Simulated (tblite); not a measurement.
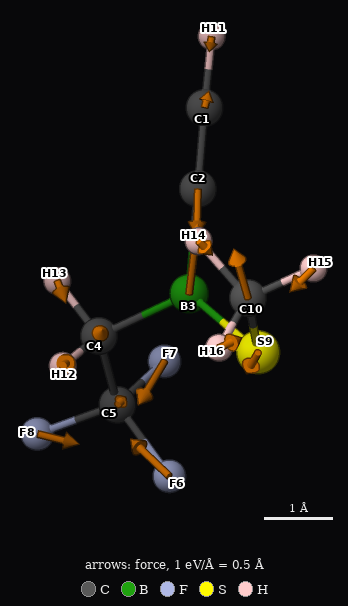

Starting geometry of C5H6BF3S with the computed forces as orange arrows. A ball-and-stick model, seen from a free direction.

These are results of GFN2-xTB geometry optimisation, gas phase (tblite), not measurements. 

Is this structure relaxed? If not, where do the atoms go?

It isn't relaxed: the largest force vector, on B3, is 2.44 eV/Å. The final displacements have little in common with the starting forces (cosine between the two patterns 0.22). The energy falls by 26.9 kcal/mol in 163 geometry steps. The atom that moves furthest after the best rigid fit is S9 (1.62 Å). Largest moves by element: S 1.62 Å, F 1.55 Å, H 1.42 Å, C 0.97 Å, B 0.78 Å. Near-neighbour distances that change, for instance: B3–S9 1.875 → 1.770 Å, C5–F7 1.409 → 1.343 Å, C2–B3 1.557 → 1.501 Å, C5–F6 1.383 → 1.345 Å. Bond angles that change, for instance: B3–C4–H12 104.0° → 111.8°, B3–S9–C10 112.1° → 104.4°, C4–B3–S9 123.1° → 117.1°. Among other motions, groups turn about S9–C10 by about 90°, B3–C4 by about 75°, B3–S9 by about 60°.

Cost: the GFN2-xTB geometry optimisation behind this (16 atoms in its input) took 4 s on one thread of Intel Xeon at 2.5 GHz, with a peak memory of 0.18 GiB. The host was shared with other jobs.
